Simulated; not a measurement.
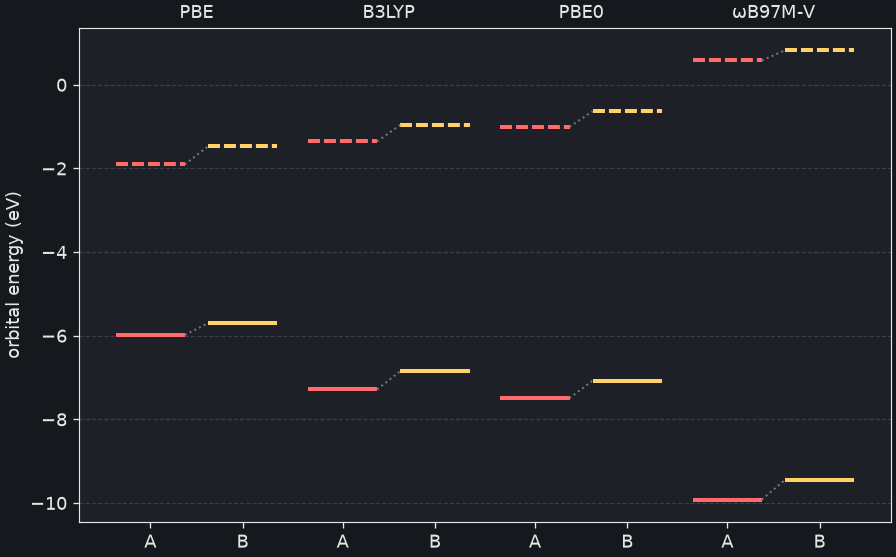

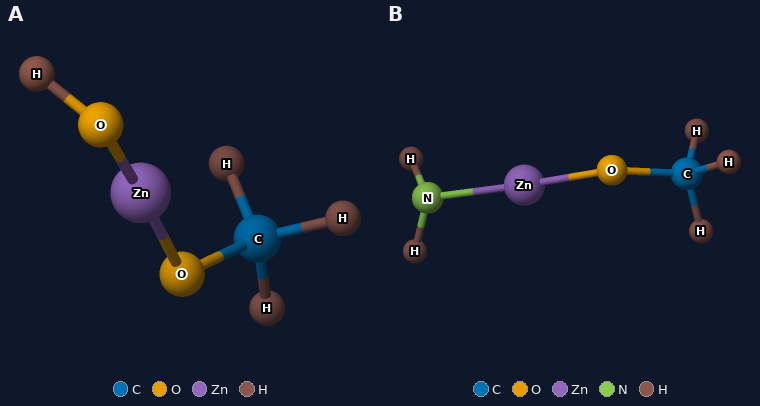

One change: A, CH₄O₂Zn (SMILES C[O][Zn][OH]), becomes B, CH₅NOZn (SMILES C[O][Zn][NH2]). OH on Zn is replaced by NH₂. HOMO (solid) and LUMO (dashed) computed in def2-TZVPP at PBE0-D4/def2-TZVP geometries, both minima by their frequencies, gas phase. Empty levels above zero depend strongly on the basis.

Question: What does the change do to HOMO and LUMO?

Answer: PBE: the HOMO rises by 0.28 eV, the LUMO rises by 0.43 eV, and the separation goes from 4.08 to 4.23 eV. B3LYP: the HOMO rises by 0.44 eV, the LUMO rises by 0.40 eV, and the separation goes from 5.93 to 5.89 eV. PBE0: the HOMO rises by 0.42 eV, the LUMO rises by 0.37 eV, and the separation goes from 6.49 to 6.44 eV. ωB97M-V: the HOMO rises by 0.47 eV, the LUMO rises by 0.24 eV, and the separation goes from 10.50 to 10.27 eV.

Question: Do the functionals agree on the effect?

Answer: They agree on the direction for both levels; the HOMO shift lies between 0.28 and 0.47 eV and the LUMO shift between 0.24 and 0.43 eV, while the separations themselves differ by up to 6.4 eV between functionals.

Note: one conformer of each flexible molecule.
